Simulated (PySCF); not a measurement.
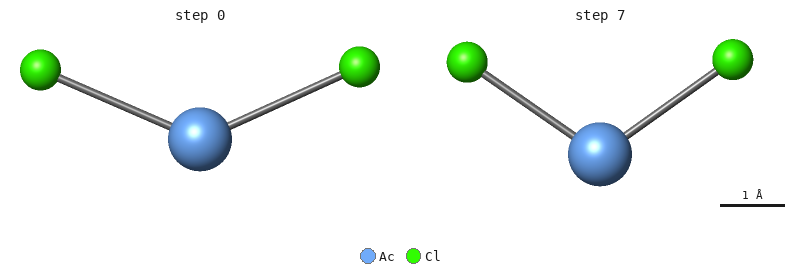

The structure of AcCl₂ (charge +1) before (left) and after (right) a relaxation, at one scale.

A ball-and-stick model, seen face on.

These are results of PySCF 2.14.0, RKS PBE0, Ac Stuttgart RSC 1997 with ECP60, Cl def2-SVP; non-relativistic Hamiltonian with scalar-relativistic core potentials; density fitting, not measurements.

Input
```
mol = gto.M(atom='''
Ac     0.00000     0.00000    -0.26572
Cl     2.52110    -0.00000     0.86258
Cl    -2.52110     0.00000     0.86258''',
    basis={'Ac': 'Stuttgart RSC 1997', 'Cl': 'def2-SVP'},
    ecp={'Ac': 'Stuttgart RSC 1997'},
    charge=1, spin=0)
mf = dft.RKS(mol, xc='PBE0')
mf.grids.atom_grid = (50, 194)  # f atoms: at least (60, 302), unpruned
mf = mf.density_fit()  # Ac AutoAux, Cl def2-universal-JKFIT
mf.conv_tol = 1e-08; mf.max_cycle = 55
mf.kernel(dm0)
# quasi-Newton relaxation in Cartesian coordinates to a largest gradient under 0.00045 Eh/bohr, steps kept in the point group
```

Run as
```bash
OMP_NUM_THREADS=2 python run.py
```

Summarise the run.

Over 7 geometry steps the energy falls by 44.8 kJ/mol. Largest force component: 1.8 eV/Å at the start, 0.0025 eV/Å at the end. The largest moves after the best rigid fit, 0.44 Å, are those of Cl2 and Cl3. By element the largest moves are Cl 0.44 Å, Ac 0.24 Å. Among the contacts that change: Ac1–Cl2 2.762 → 2.572 Å. Among the angles between lasting bonds that change: Cl2–Ac1–Cl3 131.8° → 109.4°. The run took 96 s on 2 threads of Intel(R) Xeon(R) Platinum 8259CL CPU @ 2.50GHz (Skylake/Cascade Lake) (shared host), peak memory 0.73 GiB.
